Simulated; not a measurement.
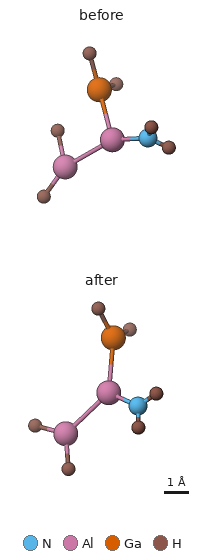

The structure of GaAl₂NH₆ before (top) and after (bottom) a relaxation, at one scale.

Style: ball-and-stick. Shown at a tilt.

The start comes from GFN2-xTB.

Method: RKS PBE0-D4/def2-TZVP. Set-up: force threshold 0.005 eV/Å; at most 150 steps.

What changed between the two?

Answer. An H atom moves most after the best rigid fit: 1.62 Å. Largest moves by element: H 1.62 Å, Ga 0.94 Å, Al 0.72 Å, N 0.52 Å. Some distances before and after: Al–H 1.701 → 1.597 Å, Ga–H 1.673 → 1.584 Å, Al–Ga 2.595 → 2.526 Å, Al–Al 2.562 → 2.609 Å. Among the angles between lasting bonds that change: N–Al–Al 155.2° → 114.2°, Al–Al–H 83.0° → 122.7°, Al–Al–Ga 89.7° → 128.0°. Among other motions, groups turn about Al–N by about 70°. The energy falls by 104.4 kJ/mol in 23 accepted moves (26 points after the start). Largest force component: 1 eV/Å at the start, 0.0044 eV/Å at the end. The line search rejected the trial steps at points 8, 18, 24 of the run, counted from 0.

Timing: the PBE0-D4/def2-TZVP relaxation behind this (10 atoms in its input) needed 96 s of wall time on 4 threads of Arm Neoverse V1. Command: `dft run in.yaml --threads 4 --pin off --events-out ev --progress --plain --max-ram 10444MiB`. The host was shared, so the time is rough. The program was a development build.
